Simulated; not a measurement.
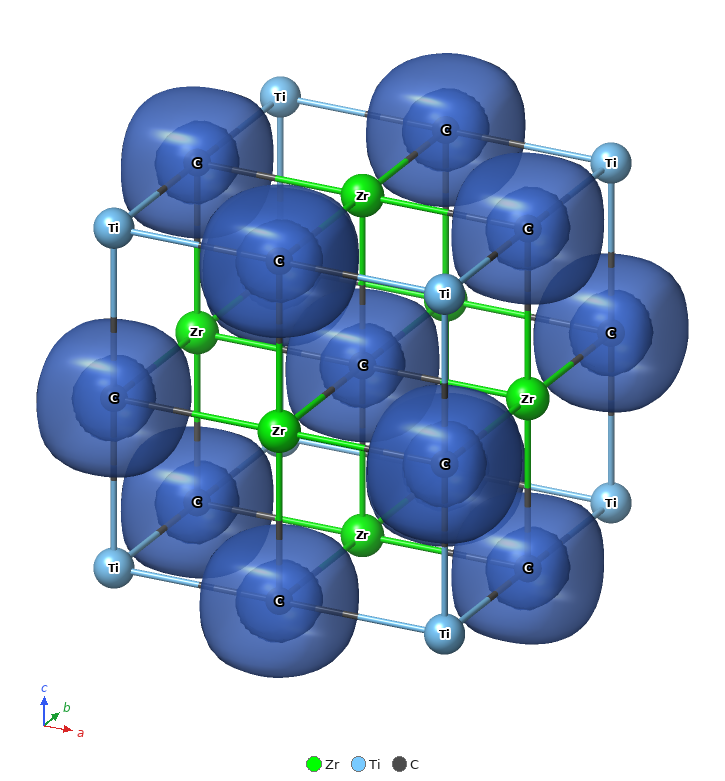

Figure 1: Zr$_{3}$TiC$_{4}$. Isosurface of the electron localisation function at 0.7 (blue), seen at an oblique angle. Core shells and regions of very low density are left out. Sticks mark near contacts.

Space group Pm-3m; a structure generated by program, which may or may not match a known phase; computed without spin polarisation.

Method: DFT PBE, scalar-relativistic, plane waves, PAW.

```
Zr Ti C
1.0
     4.63134    0.00000    0.00000
     0.00000    4.63134    0.00000
     0.00000    0.00000    4.63134
Zr Ti C
3 1 4
Direct
  0.50000 0.00000 0.50000
  0.00000 0.50000 0.50000
  0.50000 0.50000 0.00000
  0.00000 0.00000 0.00000
  0.50000 0.50000 0.50000
  0.00000 0.50000 0.00000
  0.50000 0.00000 0.00000
  0.00000 0.00000 0.50000
```

**Identify the bonds, lone pairs and shells in this picture.**

The surface consists of four regions wrapped around C (the valence shell of each), counted in one cell of 8 atoms. Any copies at cell faces, edges or corners count once.

Values along some short contacts:
Zr–C (2.32 Å): the ELF peaks at about 0.80 in the valence shell of C, 0.7 Å from its nucleus, and drops to about 0.20 between the two atoms: no shared electron pair shows on this line. Ti–C (2.32 Å): the ELF peaks at about 0.80 in the valence shell of C, 0.7 Å from its nucleus, and is about 0.30 at the midpoint.

**How much charge does the calculation move between the atoms?**

Electrons move from Zr and Ti towards C. Bader charges: Zr +1.90, Ti +1.68 and C −1.84 e.

A run of the PBE single point behind this (8 atoms in its input) took 1.9 min (wall time) on one thread of Intel Xeon Platinum 8259CL (Skylake/Cascade Lake), with a peak memory of 0.58 GiB. Launch command: `dft run input.yaml --threads 1 --pin off --max-ram 2560MiB --backend cpu --events-out ev --progress --plain --runs-dir out`. The host was shared with other jobs. The program was a development build.
